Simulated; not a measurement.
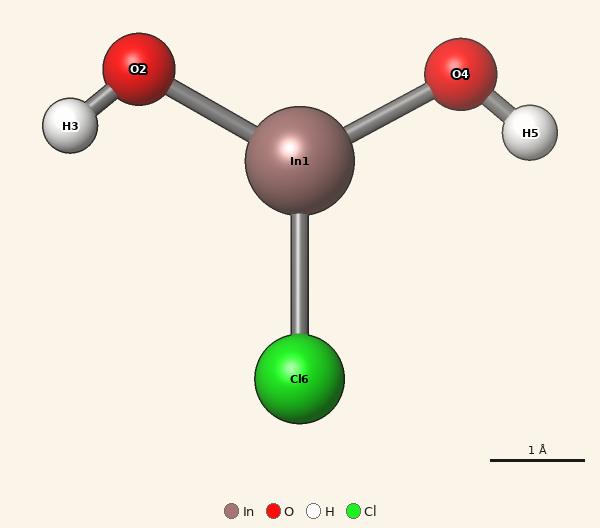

*The input geometry (ball-and-stick view, seen on its broad side; atoms are numbered from 1 in the order of the input). Sticks mark near contacts.*

Bond lengths as drawn: Cl–In 2.35 Å, H–O 0.97 Å and In–O 1.98 Å.

InH$_{2}$ClO$_{2}$: molecular dynamics (part 1 of 3)

InH$_{2}$ClO$_{2}$, computed with RKS PBE0/def2-SVP.

It belongs to a series of runs on one base structure; here: dynamics from the start. Figures and captions count atoms from 1; the log counts them from 0 in places.

The input:
```yaml
crystal:
  periodic: [false, false, false]
  atoms:
    - { symbol: In, position_ang: [0.085827, -0.199604, 0.133381] }
    - { symbol: O, position_ang: [-0.11237, -0.047527, 2.096804] }
    - { symbol: H, position_ang: [-1.041768, 0.031765, 2.345786] }
    - { symbol: O, position_ang: [1.858669, -0.386827, -0.726609] }
    - { symbol: H, position_ang: [1.772297, -0.467975, -1.684805] }
    - { symbol: Cl, position_ang: [-1.838653, -0.163132, -1.212357] }
basis:
  gaussian: { orbitals: def2-SVP }
hamiltonian:
  xc: pbe0
md:
  timestep: 0.25
  n_steps: 150
  ensemble: nvt_nose_hoover
  temperature: 300.0
  initial_velocities: maxwell_boltzmann
  seed: 873804
  nose_hoover: { tau: 50.0, chain_length: 3 }
```

Launched with:
```bash
dft run input.yaml --threads 1 --pin off --max-ram 2048MiB --backend cpu --events-out ev --progress --plain --runs-dir out
```

The program's output:
```
Engine: dft, x86_64-unknown-linux-gnu
Functional definition: PBE0
  parameter a = 0.25
  parameter kappa = 0.804
  parameter beta = 0.06672455060314922
  exchange = (1 - a)*pbe_x(kappa = kappa, mu = beta*pi^2/3) + a*exact_x
  correlation = pbe_c(beta = beta)
924 factors; integrals over basis functions are off by at most 2.4e-4 eV
mean field evaluation 1: about -21799.2447 eV, gradient 7.3e1 eV
mean field evaluation 2: about -21753.5459 eV, gradient 1.6e2 eV
mean field evaluation 4: about -21809.0787 eV, gradient 7.5e0 eV
mean field evaluation 8: about -21809.2287 eV, gradient 4.2e-2 eV
mean field -21809.22869076 eV, -801.4743715594 hartree, gradient 2.9e-5 eV, S^2 0.000000; 0 other end points of the search recorded, 0 dependent functions left out
the calculation of the forces begins
reference -21809.22872533 eV, -801.4743728297 hartree; 28, 28 occupied and 54, 54 virtual orbitals, 924 factors
md step     0: t =     0.00 fs  T =   300.0 K  F+E_penalty+E_count = -21809.22869076 eV  E_kin = 0.155112 eV  conserved = -21809.07357876 eV  (25 SCF iters)
these checks for a lower state are left out or cut short: starts, cluster_reference, orbital_swaps, neighbouring_geometries, increment
924 factors; integrals over basis functions are off by at most 2.4e-4 eV
mean field evaluation 16: about -21809.2258 eV, gradient 4.1e-1 eV
mean field -21809.22811693 eV, -801.4743504715 hartree, gradient 1.3e-5 eV, S^2 0.000000; 0 other end points of the search recorded, 0 dependent functions left out
the calculation of the forces begins
reference -21809.22815149 eV, -801.4743517416 hartree; 28, 28 occupied and 54, 54 virtual orbitals, 924 factors
md step     1: t =     0.25 fs  T =   298.9 K  F+E_penalty+E_count = -21809.22811693 eV  E_kin = 0.154542 eV  conserved = -21809.07357478 eV  (23 SCF iters)
[... from here on the SCF iterations and repeated set-up lines of each step are left out, up to the last step ...]
md step     2: t =     0.50 fs  T =   296.0 K  F+E_penalty+E_count = -21809.22659753 eV  E_kin = 0.153033 eV  conserved = -21809.07356423 eV  (24 SCF iters)
md step     3: t =     0.75 fs  T =   291.6 K  F+E_penalty+E_count = -21809.22430160 eV  E_kin = 0.150753 eV  conserved = -21809.07354877 eV  (24 SCF iters)
md step     4: t =     1.00 fs  T =   286.1 K  F+E_penalty+E_count = -21809.22147678 eV  E_kin = 0.147947 eV  conserved = -21809.07353049 eV  (23 SCF iters)
md step     5: t =     1.25 fs  T =   280.3 K  F+E_penalty+E_count = -21809.21841602 eV  E_kin = 0.144906 eV  conserved = -21809.07351166 eV  (23 SCF iters)
md step     6: t =     1.50 fs  T =   274.5 K  F+E_penalty+E_count = -21809.21542136 eV  E_kin = 0.141929 eV  conserved = -21809.07349448 eV  (23 SCF iters)
md step     7: t =     1.75 fs  T =   269.4 K  F+E_penalty+E_count = -21809.21276893 eV  E_kin = 0.139292 eV  conserved = -21809.07348081 eV  (24 SCF iters)
md step     8: t =     2.00 fs  T =   265.4 K  F+E_penalty+E_count = -21809.21067857 eV  E_kin = 0.137213 eV  conserved = -21809.07347210 eV  (24 SCF iters)
md step     9: t =     2.25 fs  T =   262.7 K  F+E_penalty+E_count = -21809.20929060 eV  E_kin = 0.135831 eV  conserved = -21809.07346923 eV  (24 SCF iters)
md step    10: t =     2.50 fs  T =   261.5 K  F+E_penalty+E_count = -21809.20865144 eV  E_kin = 0.135193 eV  conserved = -21809.07347248 eV  (23 SCF iters)
md step    11: t =     2.75 fs  T =   261.6 K  F+E_penalty+E_count = -21809.20870911 eV  E_kin = 0.135246 eV  conserved = -21809.07348151 eV  (24 SCF iters)
md step    12: t =     3.00 fs  T =   262.7 K  F+E_penalty+E_count = -21809.20931877 eV  E_kin = 0.135847 eV  conserved = -21809.07349537 eV  (23 SCF iters)
md step    13: t =     3.25 fs  T =   264.5 K  F+E_penalty+E_count = -21809.21025810 eV  E_kin = 0.136776 eV  conserved = -21809.07351260 eV  (23 SCF iters)
md step    14: t =     3.50 fs  T =   266.4 K  F+E_penalty+E_count = -21809.21125132 eV  E_kin = 0.137758 eV  conserved = -21809.07353122 eV  (23 SCF iters)
md step    15: t =     3.75 fs  T =   267.9 K  F+E_penalty+E_count = -21809.21200037 eV  E_kin = 0.138498 eV  conserved = -21809.07354904 eV  (24 SCF iters)
md step    16: t =     4.00 fs  T =   268.3 K  F+E_penalty+E_count = -21809.21222023 eV  E_kin = 0.138712 eV  conserved = -21809.07356381 eV  (23 SCF iters)
md step    17: t =     4.25 fs  T =   267.2 K  F+E_penalty+E_count = -21809.21167518 eV  E_kin = 0.138167 eV  conserved = -21809.07357343 eV  (23 SCF iters)
md step    18: t =     4.50 fs  T =   264.4 K  F+E_penalty+E_count = -21809.21021160 eV  E_kin = 0.136711 eV  conserved = -21809.07357633 eV  (24 SCF iters)
md step    19: t =     4.75 fs  T =   259.7 K  F+E_penalty+E_count = -21809.20778272 eV  E_kin = 0.134298 eV  conserved = -21809.07357167 eV  (24 SCF iters)
md step    20: t =     5.00 fs  T =   253.4 K  F+E_penalty+E_count = -21809.20446104 eV  E_kin = 0.131000 eV  conserved = -21809.07355972 eV  (24 SCF iters)
md step    21: t =     5.25 fs  T =   245.6 K  F+E_penalty+E_count = -21809.20043444 eV  E_kin = 0.127004 eV  conserved = -21809.07354174 eV  (25 SCF iters)
md step    22: t =     5.50 fs  T =   237.1 K  F+E_penalty+E_count = -21809.19598543 eV  E_kin = 0.122590 eV  conserved = -21809.07351999 eV  (23 SCF iters)
md step    23: t =     5.75 fs  T =   228.4 K  F+E_penalty+E_count = -21809.19145457 eV  E_kin = 0.118095 eV  conserved = -21809.07349767 eV  (23 SCF iters)
md step    24: t =     6.00 fs  T =   220.2 K  F+E_penalty+E_count = -21809.18719193 eV  E_kin = 0.113867 eV  conserved = -21809.07347803 eV  (23 SCF iters)
md step    25: t =     6.25 fs  T =   213.2 K  F+E_penalty+E_count = -21809.18350514 eV  E_kin = 0.110210 eV  conserved = -21809.07346416 eV  (23 SCF iters)
md step    26: t =     6.50 fs  T =   207.6 K  F+E_penalty+E_count = -21809.18061167 eV  E_kin = 0.107339 eV  conserved = -21809.07345819 eV  (24 SCF iters)
md step    27: t =     6.75 fs  T =   203.8 K  F+E_penalty+E_count = -21809.17860493 eV  E_kin = 0.105348 eV  conserved = -21809.07346106 eV  (24 SCF iters)
md step    28: t =     7.00 fs  T =   201.5 K  F+E_penalty+E_count = -21809.17743980 eV  E_kin = 0.104192 eV  conserved = -21809.07347201 eV  (24 SCF iters)
md step    29: t =     7.25 fs  T =   200.6 K  F+E_penalty+E_count = -21809.17694201 eV  E_kin = 0.103698 eV  conserved = -21809.07348953 eV  (23 SCF iters)
md step    30: t =     7.50 fs  T =   200.4 K  F+E_penalty+E_count = -21809.17683655 eV  E_kin = 0.103594 eV  conserved = -21809.07351054 eV  (24 SCF iters)
md step    31: t =     7.75 fs  T =   200.3 K  F+E_penalty+E_count = -21809.17679339 eV  E_kin = 0.103554 eV  conserved = -21809.07353173 eV  (23 SCF iters)
md step    32: t =     8.00 fs  T =   199.7 K  F+E_penalty+E_count = -21809.17647912 eV  E_kin = 0.103248 eV  conserved = -21809.07354994 eV  (24 SCF iters)
md step    33: t =     8.25 fs  T =   198.0 K  F+E_penalty+E_count = -21809.17560685 eV  E_kin = 0.102391 eV  conserved = -21809.07356260 eV  (24 SCF iters)
md step    34: t =     8.50 fs  T =   194.9 K  F+E_penalty+E_count = -21809.17397628 eV  E_kin = 0.100784 eV  conserved = -21809.07356819 eV  (23 SCF iters)
md step    35: t =     8.75 fs  T =   190.2 K  F+E_penalty+E_count = -21809.17149866 eV  E_kin = 0.098339 eV  conserved = -21809.07356623 eV  (23 SCF iters)
md step    36: t =     9.00 fs  T =   183.9 K  F+E_penalty+E_count = -21809.16820454 eV  E_kin = 0.095085 eV  conserved = -21809.07355731 eV  (24 SCF iters)
md step    37: t =     9.25 fs  T =   176.3 K  F+E_penalty+E_count = -21809.16423505 eV  E_kin = 0.091163 eV  conserved = -21809.07354284 eV  (24 SCF iters)
md step    38: t =     9.50 fs  T =   167.9 K  F+E_penalty+E_count = -21809.15981971 eV  E_kin = 0.086798 eV  conserved = -21809.07352485 eV  (24 SCF iters)
md step    39: t =     9.75 fs  T =   159.1 K  F+E_penalty+E_count = -21809.15524497 eV  E_kin = 0.082275 eV  conserved = -21809.07350558 eV  (24 SCF iters)
md step    40: t =    10.00 fs  T =   150.7 K  F+E_penalty+E_count = -21809.15081829 eV  E_kin = 0.077900 eV  conserved = -21809.07348730 eV  (24 SCF iters)
md step    41: t =    10.25 fs  T =   143.0 K  F+E_penalty+E_count = -21809.14683201 eV  E_kin = 0.073962 eV  conserved = -21809.07347202 eV  (24 SCF iters)
md step    42: t =    10.50 fs  T =   136.7 K  F+E_penalty+E_count = -21809.14353088 eV  E_kin = 0.070705 eV  conserved = -21809.07346135 eV  (23 SCF iters)
md step    43: t =    10.75 fs  T =   132.1 K  F+E_penalty+E_count = -21809.14108596 eV  E_kin = 0.068299 eV  conserved = -21809.07345639 eV  (26 SCF iters)
md step    44: t =    11.00 fs  T =   129.2 K  F+E_penalty+E_count = -21809.13957701 eV  E_kin = 0.066824 eV  conserved = -21809.07345761 eV  (23 SCF iters)
md step    45: t =    11.25 fs  T =   128.2 K  F+E_penalty+E_count = -21809.13898452 eV  E_kin = 0.066261 eV  conserved = -21809.07346490 eV  (22 SCF iters)
md step    46: t =    11.50 fs  T =   128.6 K  F+E_penalty+E_count = -21809.13919194 eV  E_kin = 0.066494 eV  conserved = -21809.07347749 eV  (23 SCF iters)
md step    47: t =    11.75 fs  T =   130.2 K  F+E_penalty+E_count = -21809.13999791 eV  E_kin = 0.067324 eV  conserved = -21809.07349405 eV  (23 SCF iters)
md step    48: t =    12.00 fs  T =   132.5 K  F+E_penalty+E_count = -21809.14113784 eV  E_kin = 0.068489 eV  conserved = -21809.07351275 eV  (22 SCF iters)
md step    49: t =    12.25 fs  T =   134.8 K  F+E_penalty+E_count = -21809.14231316 eV  E_kin = 0.069691 eV  conserved = -21809.07353145 eV  (22 SCF iters)
md step    50: t =    12.50 fs  T =   136.6 K  F+E_penalty+E_count = -21809.14322598 eV  E_kin = 0.070637 eV  conserved = -21809.07354782 eV  (22 SCF iters)
md step    51: t =    12.75 fs  T =   137.4 K  F+E_penalty+E_count = -21809.14361594 eV  E_kin = 0.071066 eV  conserved = -21809.07355968 eV  (23 SCF iters)
md step    52: t =    13.00 fs  T =   136.9 K  F+E_penalty+E_count = -21809.14329502 eV  E_kin = 0.070793 eV  conserved = -21809.07356522 eV  (23 SCF iters)
md step    53: t =    13.25 fs  T =   134.9 K  F+E_penalty+E_count = -21809.14217587 eV  E_kin = 0.069730 eV  conserved = -21809.07356336 eV  (22 SCF iters)
md step    54: t =    13.50 fs  T =   131.3 K  F+E_penalty+E_count = -21809.14028880 eV  E_kin = 0.067908 eV  conserved = -21809.07355392 eV  (22 SCF iters)
md step    55: t =    13.75 fs  T =   126.6 K  F+E_penalty+E_count = -21809.13778378 eV  E_kin = 0.065475 eV  conserved = -21809.07353785 eV  (23 SCF iters)
md step    56: t =    14.00 fs  T =   121.2 K  F+E_penalty+E_count = -21809.13491494 eV  E_kin = 0.062682 eV  conserved = -21809.07351721 eV  (23 SCF iters)
md step    57: t =    14.25 fs  T =   115.8 K  F+E_penalty+E_count = -21809.13200814 eV  E_kin = 0.059852 eV  conserved = -21809.07349489 eV  (23 SCF iters)
md step    58: t =    14.50 fs  T =   110.9 K  F+E_penalty+E_count = -21809.12941517 eV  E_kin = 0.057335 eV  conserved = -21809.07347425 eV  (23 SCF iters)
md step    59: t =    14.75 fs  T =   107.2 K  F+E_penalty+E_count = -21809.12746094 eV  E_kin = 0.055450 eV  conserved = -21809.07345855 eV  (23 SCF iters)
md step    60: t =    15.00 fs  T =   105.3 K  F+E_penalty+E_count = -21809.12639253 eV  E_kin = 0.054445 eV  conserved = -21809.07345031 eV  (23 SCF iters)
md step    61: t =    15.25 fs  T =   105.3 K  F+E_penalty+E_count = -21809.12633922 eV  E_kin = 0.054447 eV  conserved = -21809.07345098 eV  (22 SCF iters)
md step    62: t =    15.50 fs  T =   107.2 K  F+E_penalty+E_count = -21809.12729078 eV  E_kin = 0.055447 eV  conserved = -21809.07346044 eV  (23 SCF iters)
md step    63: t =    15.75 fs  T =   110.8 K  F+E_penalty+E_count = -21809.12909873 eV  E_kin = 0.057301 eV  conserved = -21809.07347714 eV  (23 SCF iters)
md step    64: t =    16.00 fs  T =   115.6 K  F+E_penalty+E_count = -21809.13150002 eV  E_kin = 0.059747 eV  conserved = -21809.07349843 eV  (23 SCF iters)
md step    65: t =    16.25 fs  T =   120.8 K  F+E_penalty+E_count = -21809.13415864 eV  E_kin = 0.062454 eV  conserved = -21809.07352099 eV  (23 SCF iters)
md step    66: t =    16.50 fs  T =   125.8 K  F+E_penalty+E_count = -21809.13671724 eV  E_kin = 0.065068 eV  conserved = -21809.07354148 eV  (26 SCF iters)
md step    67: t =    16.75 fs  T =   130.1 K  F+E_penalty+E_count = -21809.13884981 eV  E_kin = 0.067266 eV  conserved = -21809.07355708 eV  (24 SCF iters)
md step    68: t =    17.00 fs  T =   133.1 K  F+E_penalty+E_count = -21809.14030638 eV  E_kin = 0.068800 eV  conserved = -21809.07356581 eV  (24 SCF iters)
md step    69: t =    17.25 fs  T =   134.5 K  F+E_penalty+E_count = -21809.14094422 eV  E_kin = 0.069525 eV  conserved = -21809.07356689 eV  (23 SCF iters)
md step    70: t =    17.50 fs  T =   134.3 K  F+E_penalty+E_count = -21809.14074136 eV  E_kin = 0.069420 eV  conserved = -21809.07356058 eV  (24 SCF iters)
md step    71: t =    17.75 fs  T =   132.6 K  F+E_penalty+E_count = -21809.13979304 eV  E_kin = 0.068577 eV  conserved = -21809.07354811 eV  (24 SCF iters)
md step    72: t =    18.00 fs  T =   129.9 K  F+E_penalty+E_count = -21809.13829324 eV  E_kin = 0.067188 eV  conserved = -21809.07353140 eV  (23 SCF iters)
md step    73: t =    18.25 fs  T =   126.7 K  F+E_penalty+E_count = -21809.13650510 eV  E_kin = 0.065512 eV  conserved = -21809.07351259 eV  (24 SCF iters)
md step    74: t =    18.50 fs  T =   123.5 K  F+E_penalty+E_count = -21809.13472567 eV  E_kin = 0.063844 eV  conserved = -21809.07349408 eV  (24 SCF iters)
md step    75: t =    18.75 fs  T =   120.8 K  F+E_penalty+E_count = -21809.13324864 eV  E_kin = 0.062476 eV  conserved = -21809.07347801 eV  (23 SCF iters)
md step    76: t =    19.00 fs  T =   119.3 K  F+E_penalty+E_count = -21809.13232980 eV  E_kin = 0.061662 eV  conserved = -21809.07346616 eV  (23 SCF iters)
md step    77: t =    19.25 fs  T =   119.1 K  F+E_penalty+E_count = -21809.13215824 eV  E_kin = 0.061592 eV  conserved = -21809.07345983 eV  (22 SCF iters)
md step    78: t =    19.50 fs  T =   120.6 K  F+E_penalty+E_count = -21809.13283544 eV  E_kin = 0.062366 eV  conserved = -21809.07345967 eV  (23 SCF iters)
md step    79: t =    19.75 fs  T =   123.8 K  F+E_penalty+E_count = -21809.13436406 eV  E_kin = 0.063990 eV  conserved = -21809.07346580 eV  (22 SCF iters)
md step    80: t =    20.00 fs  T =   128.4 K  F+E_penalty+E_count = -21809.13664668 eV  E_kin = 0.066368 eV  conserved = -21809.07347760 eV  (23 SCF iters)
md step    81: t =    20.25 fs  T =   134.1 K  F+E_penalty+E_count = -21809.13949524 eV  E_kin = 0.069313 eV  conserved = -21809.07349390 eV  (23 SCF iters)
md step    82: t =    20.50 fs  T =   140.4 K  F+E_penalty+E_count = -21809.14265005 eV  E_kin = 0.072569 eV  conserved = -21809.07351298 eV  (22 SCF iters)
md step    83: t =    20.75 fs  T =   146.7 K  F+E_penalty+E_count = -21809.14580744 eV  E_kin = 0.075835 eV  conserved = -21809.07353271 eV  (22 SCF iters)
md step    84: t =    21.00 fs  T =   152.4 K  F+E_penalty+E_count = -21809.14865375 eV  E_kin = 0.078799 eV  conserved = -21809.07355076 eV  (22 SCF iters)
md step    85: t =    21.25 fs  T =   157.0 K  F+E_penalty+E_count = -21809.15090282 eV  E_kin = 0.081177 eV  conserved = -21809.07356479 eV  (23 SCF iters)
md step    86: t =    21.50 fs  T =   160.0 K  F+E_penalty+E_count = -21809.15233283 eV  E_kin = 0.082748 eV  conserved = -21809.07357277 eV  (23 SCF iters)
md step    87: t =    21.75 fs  T =   161.3 K  F+E_penalty+E_count = -21809.15281822 eV  E_kin = 0.083385 eV  conserved = -21809.07357337 eV  (22 SCF iters)
md step    88: t =    22.00 fs  T =   160.7 K  F+E_penalty+E_count = -21809.15235116 eV  E_kin = 0.083081 eV  conserved = -21809.07356607 eV  (23 SCF iters)
md step    89: t =    22.25 fs  T =   158.5 K  F+E_penalty+E_count = -21809.15104892 eV  E_kin = 0.081949 eV  conserved = -21809.07355149 eV  (26 SCF iters)
md step    90: t =    22.50 fs  T =   155.2 K  F+E_penalty+E_count = -21809.14914366 eV  E_kin = 0.080220 eV  conserved = -21809.07353139 eV  (22 SCF iters)
```

The PBE0/def2-SVP dynamics run behind this (6 atoms in its input) took 4.7 min of wall time on one thread of AMD EPYC 9R45 (Zen 5), with a peak memory of 0.19 GiB. The host was shared with other jobs. The program was a development build.
